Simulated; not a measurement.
Single-point calculation of GaSiH4O (charge −1)

The run: single-point calculation of GaSiH4O, charge −1. Method and program: HF/def2-TZVP, RHF.

The geometry was optimised with wB97X-V/def2-SVP.

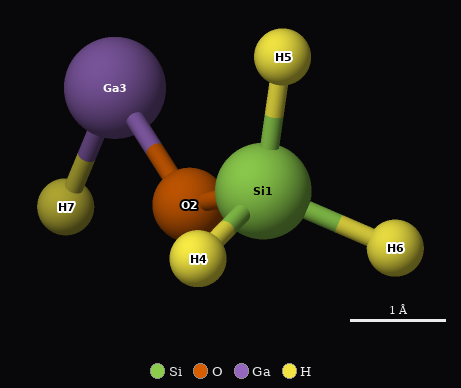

*The input geometry (ball-and-stick view, seen at an oblique angle; atoms are numbered from 1 in the order of the input). Sticks mark near contacts.*

Input file:
```yaml
crystal:
  periodic: [false, false, false]
  atoms:
    - {symbol: Si, position_ang: [-0.855205, 0.528482, -0.209497]}
    - {symbol: O, position_ang: [0.304811, -0.417868, 0.384468]}
    - {symbol: Ga, position_ang: [2.141201, -0.851528, -0.112271]}
    - {symbol: H, position_ang: [-2.119964, -0.220587, -0.570255]}
    - {symbol: H, position_ang: [-0.502088, 1.298667, -1.461093]}
    - {symbol: H, position_ang: [-1.329880, 1.585634, 0.764150]}
    - {symbol: H, position_ang: [2.361125, -1.922700, 1.204399]}
basis:
  gaussian: {orbitals: def2-TZVP}
hamiltonian: {xc: hf}
total_charge: -1
```

Launch command:
```bash
dft run molecule.yaml --threads 1 --pin off --max-ram 3480MiB --events-out events.jsonl --progress --plain --runs-dir runs
```

The program's output:
```
Functional definition: HF
  name "HF"
  exchange = exact_x
  correlation = 0
1148 factors; their error is unknown
mean field evaluation 1: about -62297.4007 eV, gradient 2.0e1 eV
mean field evaluation 2: about -62298.7025 eV, gradient 9.0e0 eV
mean field evaluation 4: about -62298.9144 eV, gradient 8.3e-1 eV
mean field evaluation 8: about -62299.8862 eV, gradient 5.9e-1 eV
mean field -62299.88640660 eV, -2289.4785970628 hartree, gradient 2.6e-5 eV, S^2 0.000000; 0 other end points of the search recorded, 0 dependent functions left out
reference -62299.88640660 eV, -2289.4785970628 hartree; 29, 29 occupied and 111, 111 virtual orbitals, 1148 factors
Total energy: -62299.88640660 eV, -2289.4785970628 hartree
```

Key numbers:

```tsv
quantity	value
outcome	converged
total energy	−2289.478597 hartree
basis functions	140
SCF solution under orbital rotations	stable
hardware	1 thread of Arm Neoverse V2, 128 GiB of memory available, shared host
wall time	1.7 s
peak memory	0.22 GiB
```
